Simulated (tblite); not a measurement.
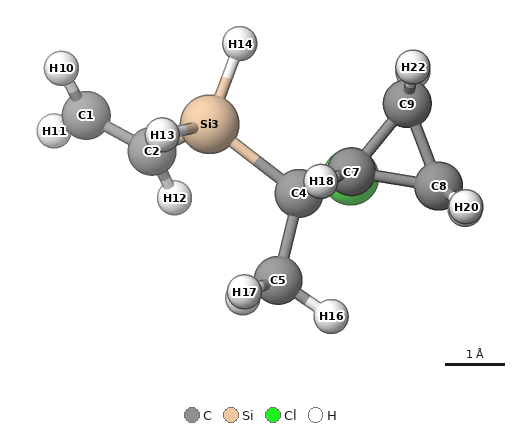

Fig. 1: The input geometry (ball-and-stick view, seen at a tilt; atoms are numbered from 1 in the order of the input).

Frequency calculation, with input and output: C₇H₁₃ClSi

The run: frequency calculation of C₇H₁₃ClSi. Method and program: GFN2-xTB harmonic vibrations, gas phase (tblite 0.8.0).

It belongs to a series of runs on one base structure; here: H on C replaced by cPr.

Input file
```
{"job": {"kind": "ir", "xc": "GFN2-xTB", "basis": "xTB"}, "charge": 0, "multiplicity": 1}
C      3.851389     0.271598     0.816084
C      2.612027    -0.188302     0.748356
Si     1.235239     0.676718    -0.196121
C     -0.361624    -0.378731    -0.022689
C     -0.227716    -1.801633    -0.541657
Cl    -0.620870    -0.478085     1.762991
C     -1.539668     0.300133    -0.675830
C     -2.950447     0.112547    -0.204795
C     -2.270632     1.438915    -0.037452
H      4.142768     1.178953     0.312898
H      4.630617    -0.227920     1.371687
H      2.377215    -1.101306     1.282230
H      1.553326     0.785367    -1.626953
H      0.945649     2.000031     0.358399
H      0.585684    -2.325756    -0.045883
H     -1.149391    -2.359189    -0.378468
H     -0.022618    -1.779029    -1.610474
H     -1.391546     0.362537    -1.749101
H     -3.115236    -0.482620     0.680203
H     -3.732214     0.019571    -0.943593
H     -1.980415     1.732275     0.959368
H     -2.581948     2.263308    -0.660836
```

The first line tells a small driver script what to run in tblite; the rest is the geometry in Å.

Run on 1 CPU thread, shared host.

Command:
```bash
OMP_NUM_THREADS=1 python <driver script> task.json out
```

Output
```
mode    cm-1     km/mol
  1     -25.9      0.03
  2      62.0      0.18
  3      68.6      0.02
  4      95.0      0.16
  5     167.3      3.42
  6     173.1      0.83
  7     204.6      0.41
  8     219.5      0.03
  9     251.4      0.94
 10     288.9      0.31
 11     317.4      2.24
 12     399.0      9.22
 13     411.4      8.94
 14     445.3      3.97
 15     515.5     12.59
 16     555.3     88.81
 17     596.6      6.84
 18     704.8    149.81
 19     731.7    130.12
 20     755.6     58.03
 21     775.1    204.03
 22     802.5     13.35
 23     848.1     21.91
 24     863.8     10.49
 25     920.6     10.43
 26     989.1      4.57
 27    1012.7     10.00
 28    1018.2      4.68
 29    1023.7     13.02
 30    1031.8      6.94
 31    1071.3      0.11
 32    1073.3      4.94
 33    1087.3      1.20
 34    1104.2      0.06
 35    1142.0      0.67
 36    1156.8      0.19
 37    1170.1      5.01
 38    1259.2      6.09
 39    1274.9      2.79
 40    1380.8      0.21
 41    1408.0      8.69
 42    1419.2      1.81
 43    1436.0      1.60
 44    1486.8      0.70
 45    1489.9     10.98
 46    1495.0      3.79
 47    1667.6     25.12
 48    2213.9    368.93
 49    2269.8    206.74
 50    3010.1     25.72
 51    3016.8      3.75
 52    3022.3     50.70
 53    3031.8     28.01
 54    3036.3     17.62
 55    3076.4     38.38
 56    3085.3     27.69
 57    3089.2     18.94
 58    3098.3      8.80
 59    3107.0     40.66
 60    3111.4     70.79
```

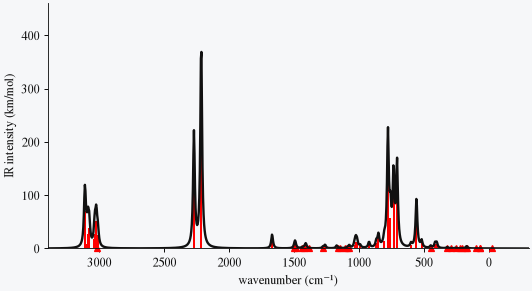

Fig. 2: Harmonic infrared spectrum, unscaled: sticks (degenerate modes added up, dark ones marked on the axis) with a Lorentzian envelope of 16 cm⁻¹ full width, scaled to the tallest stick; imaginary modes are drawn at negative wavenumbers. 60 modes from 26i to 3111 cm⁻¹, 1 imaginary beyond 8i (26i cm⁻¹): not a clean minimum; so soft a mode can be a shallow saddle, an incomplete relaxation or noise of the force constants. The strongest line is at 2214 cm⁻¹ (369 km/mol).

Results in brief

- outcome: converged
- total energy: −757.3518 eV
- zero-point energy: 109.4190 kcal/mol
- wall time: 1.2 s
- peak memory: 0.18 GiB

Hardware: one thread of Arm Neoverse V1. The machine was shared with other jobs.
